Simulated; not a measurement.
# A vibronic line shape, S = 8.8

A model of a colour centre with displaced harmonic modes; the modes are chosen for illustration and stand for no material. The left panel shows six vibrations and how strongly an electronic transition excites each, the right one the spectrum that follows at 400 K. The transition without any vibration lies at 4.404 eV (dashed).

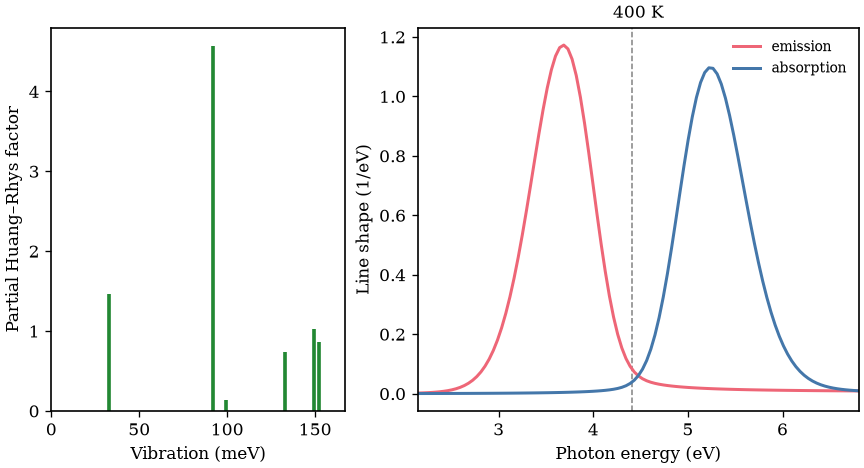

The Huang–Rhys factors add up to 8.80, the mean number of quanta that the transition leaves behind at low temperature. The mode at 92.0 meV carries the largest part of the relaxation energy, which is 0.86 eV in all. At absolute zero the zero-phonon line has a share exp(−8.80) = 0.00015 of the line shape, before the factor of the photon energy that emission and absorption add, so the spectrum is all sideband. Emission peaks at 3.688 eV and absorption at 5.221 eV, on either side of the zero-phonon line.

Unless a measurement is named, the values are calculated.

Measured cost: 0.07 s on 1 thread of Arm Neoverse V2, shared host (sum-sidebands (post-processing)).
